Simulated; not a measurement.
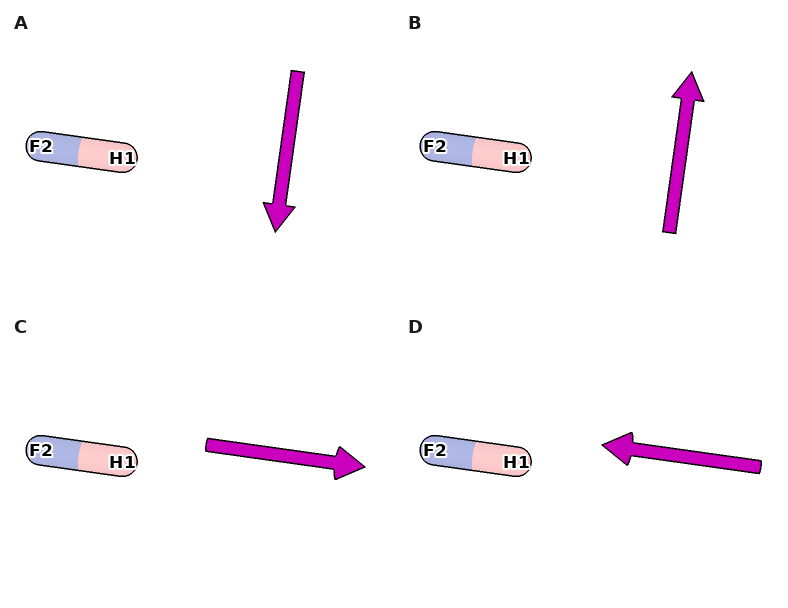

The same molecule four times, each with an arrow. Computed geometry: PBE0-D4/def2-TZVP optimisation. Method: RKS PBE0-D4/def2-TZVP.

### Which arrow points along the dipole moment, from the negative to the positive end?

C. The dipole moment is 1.93 D; it points from the side of F2 to the side of H1 (the outermost atoms at the two ends).

A run of the PBE0-D4/def2-TZVP relaxation behind this (2 atoms in its input) needed 0.45 s on 8 threads of Arm Neoverse N1. The host was shared, and the program was a development build.
